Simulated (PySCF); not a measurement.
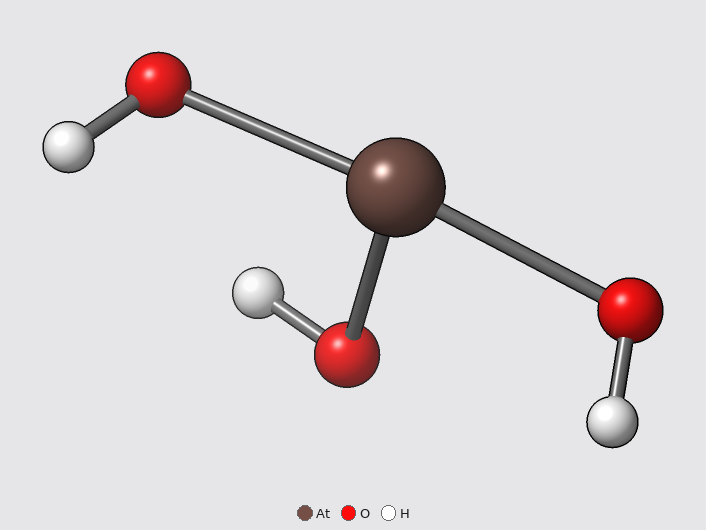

The computed structure is the end point of a PBE0/def2-SVP with core potentials optimisation. Method: RKS-based PBE0, At def2-SVP with ECP60, O def2-SVP, H def2-SVP; scalar-relativistic core potentials; density fitting (PySCF 2.14.0).

Give the harmonic zero-point energy at this level.

Answer. 105.1 kJ/mol.

Estimate the ideal-gas entropy at 298 K (rigid rotor, harmonic).

Answer. 342.3 J/(mol K).

Estimate the dipole moment.

Answer. 2.96 D.

Estimate the HOMO–LUMO gap.

Answer. 4.61 eV.

Timing: the PySCF run behind this (7 atoms in its input) took 85 s of wall time on 4 threads (processor not recorded).
